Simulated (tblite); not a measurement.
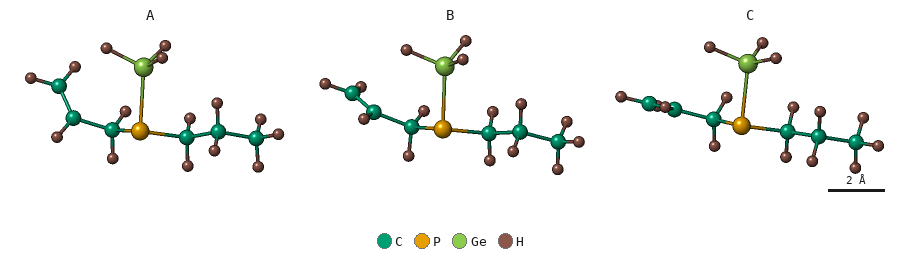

3 geometries from one relaxation of C$_{6}$H$_{15}$GeP, in shuffled order. A ball-and-stick model, seen from a free direction.

Theory: tblite, GFN2-xTB geometry optimisation, gas phase. 

Put them in the order of the run, from the start to the converged end.

Answer. C, B, A. They are steps 0, 62, 156, at +0.329 eV, +0.073 eV relative to the last. The energy falls by 0.329 eV in 156 geometry steps. The atom that moves furthest after the best rigid fit is an H atom (1.77 Å). By element the largest moves are H 1.77 Å, C 0.84 Å, Ge 0.27 Å, P 0.21 Å. Near-neighbour distances that change, for instance: Ge–H 1.559 → 1.512 Å, Ge–H 1.543 → 1.500 Å, Ge–P 2.289 → 2.323 Å, C–H 1.117 → 1.088 Å. Bond angles that change, for instance: P–Ge–H 109.5° → 115.4°, H–Ge–H 109.8° → 104.2°, H–Ge–H 109.7° → 104.7°. Among other motions, groups turn about C–C by about 70°.

Cost: the GFN2-xTB geometry optimisation behind this (23 atoms in its input) took 2.3 s of wall time on one thread of Arm Neoverse N1, with a peak memory of 0.18 GiB. The host was shared with other jobs, which can slow a run.
